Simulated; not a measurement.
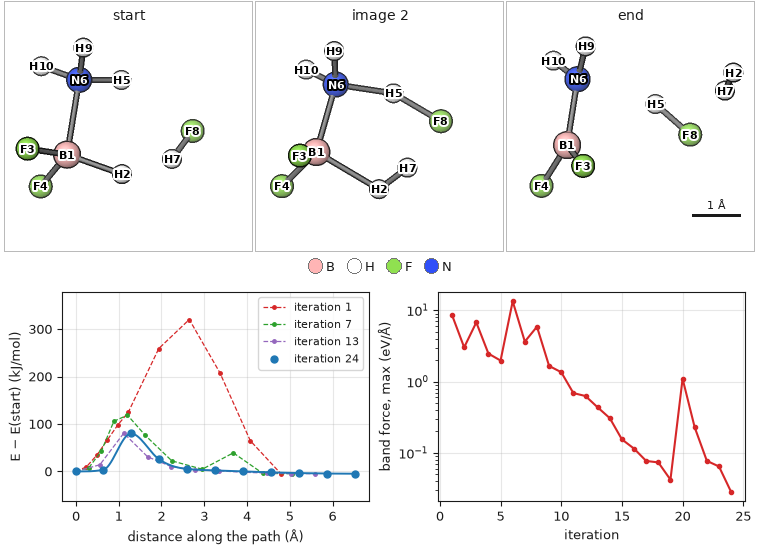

A nudged-elastic-band calculation for BNH5F3. Images are numbered from 0 (start) to 10 (end). The plot follows the band through its iterations. A ball-and-stick model, seen at a tilt.

Method: RKS PBE/6-31G*. Set-up: 9 movable images; climbing image; force threshold 0.03 eV/Å; iteration limit 60; starting path through a guess of the saddle point.

Question: Did the band converge, and can the barrier be trusted?

Answer: The result is final at these settings. The band converged in 24 iterations. The largest component of the band force went from 8.6 to 0.028 eV/Å. The climbing image converged on the top of the path. Its vibrational analysis gives one imaginary mode (978i cm⁻¹), as a transition state must have. The first iteration put the highest image at 320.2 kJ/mol. Forward barrier 80.1 kJ/mol, backward barrier 84.8 kJ/mol, with image 2 at the top; the reaction energy is −4.7 kJ/mol.

Cost: 3 min on 2 threads of Intel(R) Xeon(R) 6975P-C (Granite Rapids) (shared host), peak memory 0.14 GiB.
